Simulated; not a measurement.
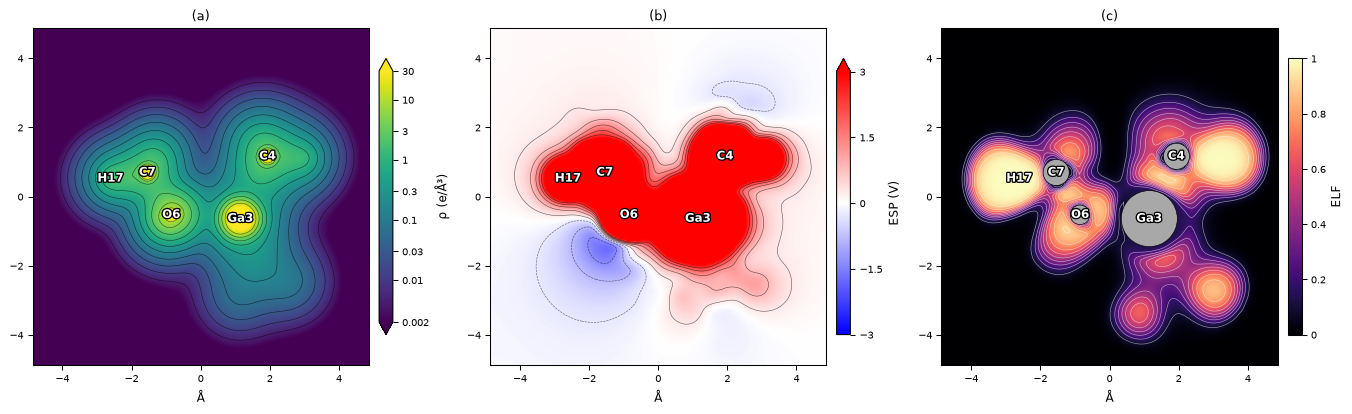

Figure 1: C$_{4}$H$_{12}$GaO (doublet). (a) electron density; (b) molecular electrostatic potential; (c) electron localisation function on the plane of atoms Ga3, O6 and C7. Grey discs cover the atomic cores in the ELF map.

A transition-state structure; geometry: PBE0-D4/def2-TZVP.

Computed with UKS PBE0-D4/def2-TZVPP.

```yaml
atoms:
  - { symbol: H, position_ang: [0.7834, -1.1177, 0.4816] }
  - { symbol: C, position_ang: [-0.2924, -1.6739, 1.0874] }
  - { symbol: Ga, position_ang: [-0.4487, 0.3632, 0.3404] }
  - { symbol: C, position_ang: [-1.5296, 0.3781, -1.3061] }
  - { symbol: C, position_ang: [-0.4120, 1.6321, 1.8387] }
  - { symbol: O, position_ang: [1.4397, -0.1783, -0.0699] }
  - { symbol: C, position_ang: [1.8872, -0.4267, -1.3772] }
  - { symbol: H, position_ang: [-0.2214, -1.8570, 2.1586] }
  - { symbol: H, position_ang: [-0.8224, -2.4730, 0.5700] }
  - { symbol: H, position_ang: [-1.2590, 1.2324, -1.9328] }
  - { symbol: H, position_ang: [-1.3858, -0.5330, -1.8900] }
  - { symbol: H, position_ang: [-2.5916, 0.4662, -1.0673] }
  - { symbol: H, position_ang: [-0.1763, 2.6356, 1.4753] }
  - { symbol: H, position_ang: [-1.3765, 1.6779, 2.3478] }
  - { symbol: H, position_ang: [0.3508, 1.3429, 2.5628] }
  - { symbol: H, position_ang: [1.2300, -1.1202, -1.9203] }
  - { symbol: H, position_ang: [2.8936, -0.8568, -1.3511] }
  - { symbol: H, position_ang: [1.9310, 0.5080, -1.9479] }
```

> Interpret the plot.

The section cuts through Ga, C, O and H sites.
C–O (1.40 Å): ρ at the midpoint is about 2.1 e/Å³, with its minimum of 1.8 e/Å³ about 0.5 Å from C; the ELF peaks at about 0.90 between the atoms, as expected for a shared but strongly polarised pair.
C–Ga (1.97 Å): ρ is about 0.78 e/Å³ halfway; the ELF peaks at about 0.90 in the valence shell of C, 0.7 Å from its nucleus, and is about 0.55 at the midpoint.
Ga–O (2.01 Å): ρ at the midpoint is about 0.56 e/Å³; the ELF peaks at about 0.85 in the valence shell of O, 0.6 Å from its nucleus, and is about 0.25 at the midpoint.
C–H (1.09 Å): ρ at the midpoint is about 2.1 e/Å³; the ELF climbs to about 1 towards the hydrogen, as it does in any bond to H (an ordinary covalent bond to hydrogen).
The ELF also peaks beside O6, away from the bonds: non-bonding electrons, paired or unpaired.
Outside the dense part of the molecule the potential is most negative (−1.7 V) near O6.

Cost: the PBE0-D4/def2-TZVPP run behind this (18 atoms in its input) needed 7 s of wall time on one NVIDIA H100 GPU, with 4 threads of AMD EPYC 7R13. The command was `dft run in.yaml --threads 4 --pin off --events-out ev --progress --plain --max-ram 66560MiB --backend cuda --devices 0, --max-vram 37GiB`. The host and GPU were shared, and the program was a development build.
